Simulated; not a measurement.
# SiN$_{2}$H$_{7}$Cl: geometry relaxation

The run: geometry relaxation of SiN$_{2}$H$_{7}$Cl. Method and program: RKS CAM-B3LYP/6-31G*.

The input holds or restrains some coordinates. It belongs to a series of runs on one base structure; here: pulled along the bonds that form and break, towards end A. Figures and captions count atoms from 1; the log counts them from 0 in places.

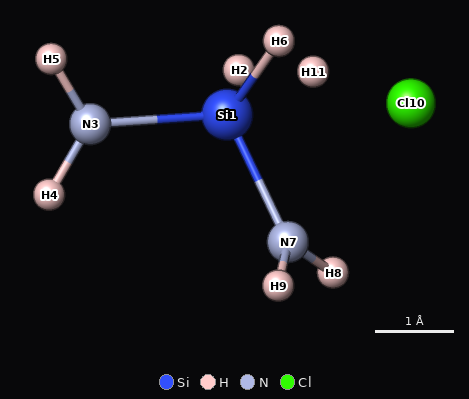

Fig. 1: The starting structure (ball-and-stick view, seen at a tilt; atoms are numbered from 1 in the order of the input).

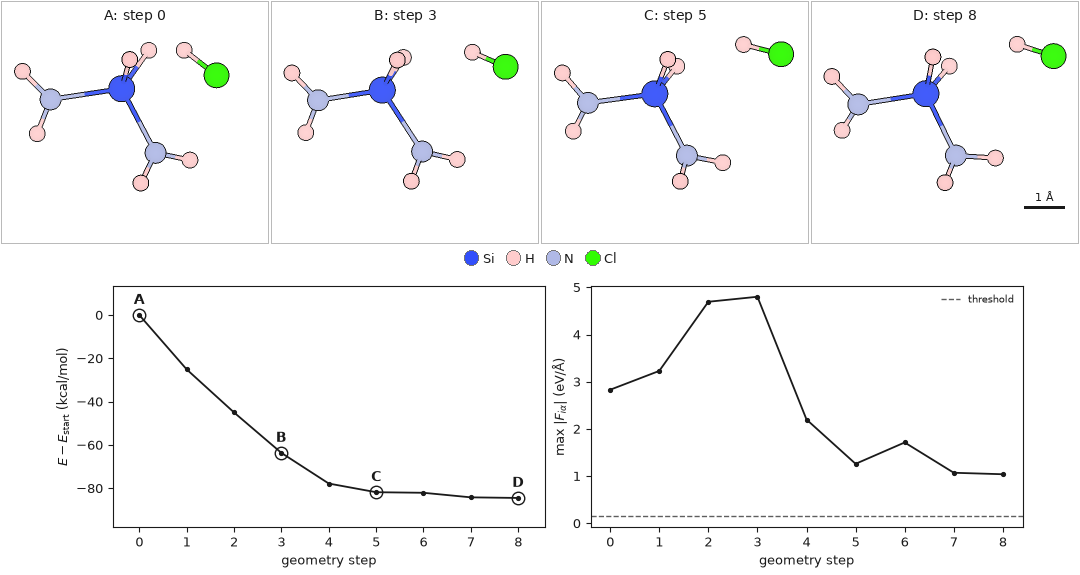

Fig. 2: Frames of the restrained relaxation (ball-and-stick view, seen at a tilt) above the curves, on which the letters mark them (the first geometry is step 0 here and step 1 in the log).

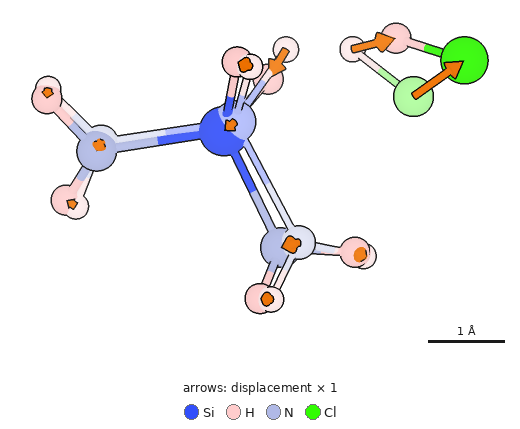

Fig. 3: Start (faint) and end (solid) with the displacements as orange arrows, at true length (ball-and-stick view, seen at a tilt). The two geometries are laid on each other by the best rigid fit. After 8 geometry steps the energy has fallen by 84.5 kcal/mol. The largest force component goes from 2.8 to 1 eV/Å. The largest move after the best rigid fit is that of Cl10, 0.85 Å. Largest moves by element: Cl 0.85 Å, H 0.67 Å, N 0.32 Å, Si 0.21 Å. Among the contacts that change: Cl10–H11 1.746 → 1.332 Å, Si1–H2 1.810 → 1.476 Å, Si1–N3 1.820 → 1.716 Å, N3–H4 1.060 → 1.010 Å. New bonds form: Cl10–H11 (1.75 → 1.33 Å). Among the angles that change: H6–Si1–N7 109.5° → 121.3°, H8–N7–H9 120.0° → 110.9°, H4–N3–H5 120.0° → 112.3°. (Atoms are counted from 1 in the order of the input.)

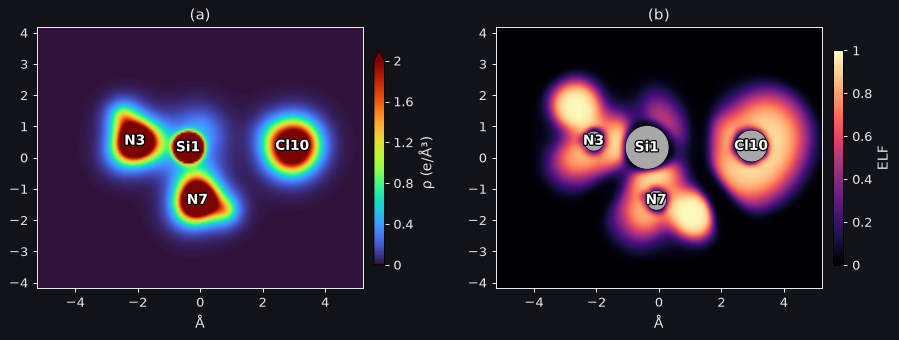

Fig. 4: (a) electron density; (b) ELF on the plane of atoms N3, Si1 and N7. Grey discs, where drawn, cover atomic cores.

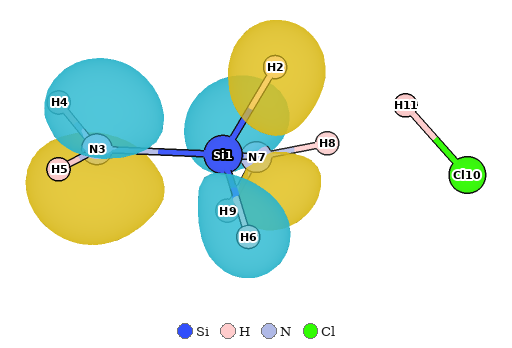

Fig. 5: The HOMO at ±0.15 Å⁻³ᐟ² (yellow and cyan are the two phases), seen from the side. It lies mainly on N3 (40 %), N7 (20 %), Si1 (15 %) and H2 (10 %). Its energy is −8.50 eV.

The input and output of the run follow.

The input:
```yaml
crystal:
  periodic: [false, false, false]
  atoms:
    - { symbol: Si, position_ang: [0.0, 0.0, 0.0] }
    - { symbol: H, position_ang: [0.0, 0.0, 1.81] }
    - { symbol: "N", position_ang: [1.7163, 0.0, -0.6061] }
    - { symbol: H, position_ang: [2.2145, -0.918, -0.7868] }
    - { symbol: H, position_ang: [2.2175, 0.918, -0.7783] }
    - { symbol: H, position_ang: [-0.6877, 1.1914, -0.4862] }
    - { symbol: "N", position_ang: [-0.8572, -1.4851, -0.6061] }
    - { symbol: H, position_ang: [-1.3922, -2.1014, 0.0704] }
    - { symbol: H, position_ang: [-0.8219, -1.7344, -1.6357] }
    - { symbol: Cl, position_ang: [-2.306, 0.0, 0.7662] }
    - { symbol: H, position_ang: [-0.9541, 0.0, 1.8716] }
basis:
  gaussian: { orbitals: "6-31G*" }
hamiltonian:
  xc: cam_b3lyp
relax:
  f_tol: 0.15
  max_steps: 25
  restrain:
    - { distance: [0, 9], at: 3.33, k: 30.0 }
    - { distance: [10, 1], at: 1.86, k: 30.0 }
    - { distance: [0, 1], at: 1.46, k: 30.0 }
    - { distance: [10, 9], at: 1.37, k: 30.0 }
output:
  orbitals: {}
```

Launched with:
```bash
dft run input.yaml --threads 2 --pin off --max-ram 3072MiB --backend cpu --events-out ev --progress --plain --runs-dir out
```

The program's output:
```
The last accepted step is kept in [file] (removed where the run ends without a failure and the disk answers)
Engine: dft, aarch64-unknown-linux-gnu
Functional definition: CAM-B3LYP
  parameter alpha = 0.19
  parameter beta = 0.46
  parameter omega = 0.33/bohr
  parameter ac = 0.81
  exchange = (1 - alpha - beta)*b88_x + beta*b88_x_sr(omega) + alpha*exact_x + beta*exact_x_lr(omega)
  correlation = (1 - ac)*vwn5_c + ac*lyp_c
921 factors; integrals over basis functions are off by at most 6.9e-4 eV
327 factors; integrals over basis functions are off by at most 5.8e-7 eV
mean field evaluation 1: about -23481.4095 eV, gradient 6.4e1 eV
mean field evaluation 2: about -23475.9242 eV, gradient 7.9e1 eV
mean field evaluation 4: about -23489.7379 eV, gradient 1.8e0 eV
mean field evaluation 8: about -23489.7642 eV, gradient 1.2e-1 eV
mean field evaluation 16: about -23489.7643 eV, gradient 4.1e-5 eV
mean field -23489.76426659 eV, -863.2329148631 hartree, gradient 4.1e-5 eV, S^2 0.000000; 0 other end points of the search recorded, 0 dependent functions left out
the calculation of the forces begins
reference -23489.76438655 eV, -863.2329192717 hartree; 26, 26 occupied and 56, 56 virtual orbitals, 921 factors
relax step   1: F+E_penalty+E_count = -23489.76426659 eV  Δ(F+E_penalty+E_count) = +0.000e0 eV  max|allowed force component| = 2.830e0 eV/Å  E_restraint = 28.36847214 eV  max|allowed force component, restraints' pulls added| = 3.566e1 eV/Å  Δτ_max = 0.0000 Å  (30 SCF iters, accepted)
  distance Si 0 - Cl 9 = 2.4300 Å
  distance H 10 - H 1 = 0.9561 Å
  distance Si 0 - H 1 = 1.8100 Å
  distance H 10 - Cl 9 = 1.7463 Å
these checks for a lower state are left out or cut short: starts, cluster_reference, orbital_swaps, neighbouring_geometries, increment
921 factors; integrals over basis functions are off by at most 8.0e-4 eV
327 factors; integrals over basis functions are off by at most 7.4e-7 eV
mean field -23490.85223121 eV, -863.2728968253 hartree, gradient 1.8e-5 eV, S^2 0.000000; 0 other end points of the search recorded, 0 dependent functions left out
[... from here on the field's lines of each further geometry are left out, up to the last ...]
relax step   2: F+E_penalty+E_count = -23490.85223121 eV  Δ(F+E_penalty+E_count) = -1.088e0 eV  max|allowed force component| = 3.229e0 eV/Å  E_restraint = 12.43018276 eV  max|allowed force component, restraints' pulls added| = 2.461e1 eV/Å  Δτ_max = 0.1950 Å  (35 SCF iters, accepted)
relax step   3: F+E_penalty+E_count = -23491.71501630 eV  Δ(F+E_penalty+E_count) = -8.628e-1 eV  max|allowed force component| = 4.694e0 eV/Å  E_restraint = 3.56319808 eV  max|allowed force component, restraints' pulls added| = 1.220e1 eV/Å  Δτ_max = 0.1949 Å  (31 SCF iters, accepted)
relax step   4: F+E_penalty+E_count = -23492.52498947 eV  Δ(F+E_penalty+E_count) = -8.100e-1 eV  max|allowed force component| = 4.800e0 eV/Å  E_restraint = 0.45153568 eV  max|allowed force component, restraints' pulls added| = 3.933e0 eV/Å  Δτ_max = 0.1948 Å  (30 SCF iters, accepted)
relax step   5: F+E_penalty+E_count = -23493.13861962 eV  Δ(F+E_penalty+E_count) = -6.136e-1 eV  max|allowed force component| = 2.200e0 eV/Å  E_restraint = 0.02166834 eV  max|allowed force component, restraints' pulls added| = 2.223e0 eV/Å  Δτ_max = 0.1946 Å  (30 SCF iters, accepted)
relax step   6: F+E_penalty+E_count = -23493.31235668 eV  Δ(F+E_penalty+E_count) = -1.737e-1 eV  max|allowed force component| = 1.260e0 eV/Å  E_restraint = 0.02287913 eV  max|allowed force component, restraints' pulls added| = 1.276e0 eV/Å  Δτ_max = 0.2000 Å  (29 SCF iters, accepted)
relax step   7: F+E_penalty+E_count = -23493.32379047 eV  Δ(F+E_penalty+E_count) = -1.143e-2 eV  max|allowed force component| = 1.713e0 eV/Å  E_restraint = 0.01794086 eV  max|allowed force component, restraints' pulls added| = 2.068e0 eV/Å  Δτ_max = 0.1909 Å  (29 SCF iters, accepted)
relax step   8: F+E_penalty+E_count = -23493.41510224 eV  Δ(F+E_penalty+E_count) = -9.131e-2 eV  max|allowed force component| = 1.071e0 eV/Å  E_restraint = 0.03084019 eV  max|allowed force component, restraints' pulls added| = 4.093e-1 eV/Å  Δτ_max = 0.1999 Å  (29 SCF iters, accepted)
the calculation of the forces begins
reference -23493.42752941 eV, -863.3675372888 hartree; 26, 26 occupied and 56, 56 virtual orbitals, 921 factors
relax step   9: F+E_penalty+E_count = -23493.42740822 eV  Δ(F+E_penalty+E_count) = -1.231e-2 eV  max|allowed force component| = 1.040e0 eV/Å  E_restraint = 0.02909396 eV  max|allowed force component, restraints' pulls added| = 1.169e-1 eV/Å  Δτ_max = 0.1193 Å  (29 SCF iters, accepted)
  distance Si 0 - Cl 9 = 3.3441 Å
  distance H 10 - H 1 = 1.8601 Å
  distance Si 0 - H 1 = 1.4761 Å
  distance H 10 - Cl 9 = 1.3315 Å
921 factors; integrals over basis functions are off by at most 7.8e-4 eV
327 factors; integrals over basis functions are off by at most 1.3e-6 eV
mean field -23493.42740822 eV, -863.3675328351 hartree, gradient 2.0e-5 eV, S^2 0.000000; 1 other end points of the search recorded, 0 dependent functions left out
the calculation of the forces begins
reference -23493.42752941 eV, -863.3675372888 hartree; 26, 26 occupied and 56, 56 virtual orbitals, 921 factors
Total energy: -23493.42752941 eV, -863.3675372888 hartree
Atom 0 at     0.159052    -0.113839    -0.058935 Å, force     0.455378    -0.066534    -0.548909 eV/Å
Atom 1 at     0.131705    -0.221433     1.413001 Å, force    -0.038211    -0.005335     0.478887 eV/Å
Atom 2 at     1.717436    -0.024235    -0.770616 Å, force    -0.012083    -0.015457    -0.040270 eV/Å
Atom 3 at     2.347630    -0.813303    -0.762269 Å, force     0.023158    -0.021133     0.052630 eV/Å
Atom 4 at     2.203863     0.854244    -0.875571 Å, force    -0.027406     0.015105    -0.035651 eV/Å
Atom 5 at    -0.465185     1.194572    -0.387373 Å, force    -0.027113    -0.016533    -0.022009 eV/Å
Atom 6 at    -0.542121    -1.596486    -0.580496 Å, force     0.008569     0.109683    -0.085718 eV/Å
Atom 7 at    -1.358221    -1.950605    -0.098945 Å, force    -0.003936    -0.018355     0.000024 eV/Å
Atom 8 at    -0.606093    -1.770494    -1.576194 Å, force    -0.020053    -0.004768     0.017137 eV/Å
Atom 9 at    -2.840272     0.164267     1.393546 Å, force     0.681627     0.011542     0.636551 eV/Å
Atom 10 at    -1.618594     0.147813     1.922852 Å, force    -1.039930     0.011786    -0.452672 eV/Å
Dipole moment:     0.351974    -0.072932    -0.090374 e Å
```

Trajectory as extended XYZ (Å, eV, eV/Å), 9 frames, from step=1 to step=9:
```
11
Properties=species:S:1:pos:R:3:forces:R:3 step=1 energy=-23489.76427
Si    0.0000    0.0000    0.0000    0.2547  -2.4015  -2.4091
H     0.0000    0.0000    1.8100    0.1054  -0.0251  -0.4311
N     1.7163    0.0000   -0.6061   -1.3555  -0.0348   0.5294
H     2.2145   -0.9180   -0.7868   -0.5787   1.9718   0.4140
H     2.2175    0.9180   -0.7783   -0.6088  -1.9673   0.2675
H    -0.6877    1.1914   -0.4862    1.1879   0.7345   0.1427
N    -0.8572   -1.4851   -0.6061    2.0837  -0.4032  -0.5957
H    -1.3922   -2.1014    0.0704    0.8479   1.1829  -1.8615
H    -0.8219   -1.7344   -1.6357    0.3033  -0.1675   2.0532
Cl   -2.3060    0.0000    0.7662   -2.3817   0.9107   2.8299
H    -0.9541    0.0000    1.8716    0.1419   0.1995  -0.9393
11
Properties=species:S:1:pos:R:3:forces:R:3 step=2 energy=-23490.85223
Si    0.1140   -0.0194    0.0026   -1.1512  -1.5564  -1.0896
H     0.1446   -0.0004    1.7195   -0.1505  -0.1470  -1.5489
N     1.7289   -0.0011   -0.6103   -0.1793  -0.0830  -0.0266
H     2.2143   -0.9053   -0.7847   -0.1744   1.4626   0.1718
H     2.2160    0.9052   -0.7773   -0.2676  -1.4958   0.0954
H    -0.6657    1.1874   -0.4792    1.1763  -0.1692   0.5213
N    -0.8315   -1.4802   -0.6047    1.8647   0.1504   0.4208
H    -1.3841   -2.0891    0.0549    0.9041   1.0546  -1.5904
H    -0.8174   -1.7360   -1.6207    0.1361   0.0925   1.6692
Cl   -2.4453    0.0074    0.8885   -0.1932   0.6139   3.2289
H    -1.1446    0.0021    1.8304   -1.9652   0.0772  -1.8518
11
Properties=species:S:1:pos:R:3:forces:R:3 step=3 energy=-23491.71502
Si    0.2281   -0.0348    0.0071   -4.6939  -1.0271  -0.1145
H     0.2555   -0.0064    1.6139   -0.1309  -0.2477  -1.2939
N     1.7450   -0.0025   -0.6193    1.6997  -0.0707  -0.8790
H     2.2179   -0.8930   -0.7856    0.3125   0.8438  -0.0465
H     2.2176    0.8923   -0.7784    0.1389  -0.9227  -0.1035
H    -0.6504    1.1759   -0.4687    1.4607  -0.6063   0.5960
N    -0.8065   -1.4719   -0.5937    1.9348   0.5074   0.5948
H    -1.3729   -2.0779    0.0403    0.8640   0.8744  -1.1611
H    -0.8173   -1.7310   -1.6014    0.0692   0.2051   1.3662
Cl   -2.5502    0.0168    1.0011    0.8312   0.3811   2.6446
H    -1.3377    0.0031    1.8037   -2.4863   0.0627  -1.6031
11
Properties=species:S:1:pos:R:3:forces:R:3 step=4 energy=-23492.52499
Si    0.2653   -0.0441   -0.0095   -4.8000  -1.1076  -0.3816
H     0.2984   -0.0241    1.4966   -0.2330  -0.2663  -0.0795
N     1.7727   -0.0053   -0.6411    1.3839  -0.0585  -0.8859
H     2.2443   -0.8821   -0.7926    0.6358   0.2778  -0.1625
H     2.2375    0.8778   -0.7885    0.4647  -0.3402  -0.2346
H    -0.5974    1.1494   -0.4492    1.0886  -0.2267   0.3454
N    -0.7539   -1.4673   -0.5785    1.7067   0.6277   0.5299
H    -1.3465   -2.0556    0.0215    0.5942   0.6057  -0.5369
H    -0.8113   -1.7190   -1.5731    0.0748   0.2542   0.7979
Cl   -2.6874    0.0320    1.1385    0.7416   0.1786   1.4640
H    -1.4925    0.0088    1.7948   -1.6572   0.0552  -0.8561
11
Properties=species:S:1:pos:R:3:forces:R:3 step=5 energy=-23493.13862
Si    0.2156   -0.0425   -0.0640   -1.2284  -2.1996   0.1493
H     0.2399   -0.0649    1.4208   -0.2788  -0.1751   0.3624
N     1.7724   -0.0080   -0.6782    0.3555  -0.0776  -0.5402
H     2.2779   -0.8735   -0.7918    0.3987   0.2512  -0.0439
H     2.2598    0.8641   -0.8091    0.3513  -0.2064  -0.1668
H    -0.4919    1.1334   -0.4295   -0.3489   1.3549  -0.3788
N    -0.6576   -1.4971   -0.5709    0.9659   0.4971   0.1518
H    -1.3033   -2.0225    0.0105    0.2211   0.3232  -0.0977
H    -0.7925   -1.7017   -1.5572    0.0195   0.1299   0.2574
Cl   -2.8146    0.0615    1.2828    0.8353   0.0395   0.8556
H    -1.5767    0.0217    1.8056   -1.2912   0.0629  -0.5491
11
Properties=species:S:1:pos:R:3:forces:R:3 step=6 energy=-23493.31236
Si    0.1837   -0.1107   -0.0696   -0.6499  -1.2519  -0.1069
H     0.2075   -0.2253    1.4051   -0.1550  -0.1112   0.4751
N     1.7313    0.0053   -0.7410    0.3066   0.1296  -0.3889
H     2.3124   -0.8211   -0.7831    0.1646   0.1937   0.0058
H     2.2280    0.8872   -0.7556    0.1147  -0.2189  -0.1023
H    -0.5704    1.1015   -0.3436    0.0123   0.6548  -0.2517
N    -0.5850   -1.5796   -0.6089    0.4881   0.2870  -0.0263
H    -1.2128   -2.1328   -0.0373    0.1178   0.2531  -0.0024
H    -0.7729   -1.7136   -1.5965    0.0024   0.0404   0.1427
Cl   -2.8211    0.2549    1.3335    0.8588  -0.0069   0.7286
H    -1.5714    0.2046    1.8159   -1.2604   0.0305  -0.4736
11
Properties=species:S:1:pos:R:3:forces:R:3 step=7 energy=-23493.32379
Si    0.1635   -0.1028   -0.0655    0.9079   0.3397  -0.3333
H     0.1671   -0.2162    1.4220   -0.0622  -0.0282   0.2496
N     1.7302   -0.0128   -0.8039   -1.0039  -0.5855   0.2185
H     2.3379   -0.8145   -0.7596    0.1256  -0.1563   0.0130
H     2.2383    0.8398   -0.8315    0.4194   0.7688  -0.0727
H    -0.5095    1.1887   -0.3728    0.1357  -0.0605  -0.0468
N    -0.5527   -1.5629   -0.5699    0.3636   0.0410  -0.3367
H    -1.2055   -2.0476    0.0061   -0.4594  -0.2701   0.4138
H    -0.7742   -1.6797   -1.5429   -0.0531  -0.1042  -0.3309
Cl   -2.8499    0.2578    1.2963    1.3396  -0.3221   0.9858
H    -1.6161    0.0207    1.8407   -1.7131   0.3774  -0.7603
11
Properties=species:S:1:pos:R:3:forces:R:3 step=8 energy=-23493.41510
Si    0.1664   -0.1301   -0.0338    0.4321   0.2179  -1.0713
H     0.1497   -0.2584    1.4360   -0.0615  -0.1053   0.4425
N     1.7186   -0.0160   -0.7560    0.1899   0.1420  -0.0053
H     2.3724   -0.7786   -0.6577    0.1163  -0.0227  -0.0551
H     2.1783    0.8600   -0.9919   -0.2517  -0.2654   0.1487
H    -0.4589    1.1809   -0.3521   -0.0144  -0.0095   0.0436
N    -0.5583   -1.5772   -0.6132   -0.1093  -0.0794   0.2757
H    -1.3457   -1.9457   -0.0936    0.0034  -0.0831  -0.0979
H    -0.6375   -1.7890   -1.6013    0.0597   0.1716   0.1066
Cl   -2.8413    0.2164    1.3898    0.6726  -0.0785   0.6071
H    -1.6145    0.1080    1.8928   -1.0373   0.1124  -0.3948
11
Properties=species:S:1:pos:R:3:forces:R:3 step=9 energy=-23493.42741
Si    0.1591   -0.1138   -0.0589    0.4554  -0.0665  -0.5489
H     0.1317   -0.2214    1.4130   -0.0382  -0.0053   0.4789
N     1.7174   -0.0242   -0.7706   -0.0121  -0.0155  -0.0403
H     2.3476   -0.8133   -0.7623    0.0232  -0.0211   0.0526
H     2.2039    0.8542   -0.8756   -0.0274   0.0151  -0.0357
H    -0.4652    1.1946   -0.3874   -0.0271  -0.0165  -0.0220
N    -0.5421   -1.5965   -0.5805    0.0086   0.1097  -0.0857
H    -1.3582   -1.9506   -0.0989   -0.0039  -0.0184   0.0000
H    -0.6061   -1.7705   -1.5762   -0.0201  -0.0048   0.0171
Cl   -2.8403    0.1643    1.3935    0.6816   0.0115   0.6366
H    -1.6186    0.1478    1.9229   -1.0399   0.0118  -0.4527
```

Key numbers:

```tsv
quantity	value
outcome	converged under the restraints of the input
total energy	−23493.4275 eV
mean-field energy	−23493.4275 eV
largest force (length of the vector) at the end, held atoms and coordinates included	1.134 eV/Å
hardware	2 threads of Arm Neoverse V1, 24 GiB of memory available, shared host
wall time	27 s (CPU time 51 s)
peak memory	0.2 GiB
```
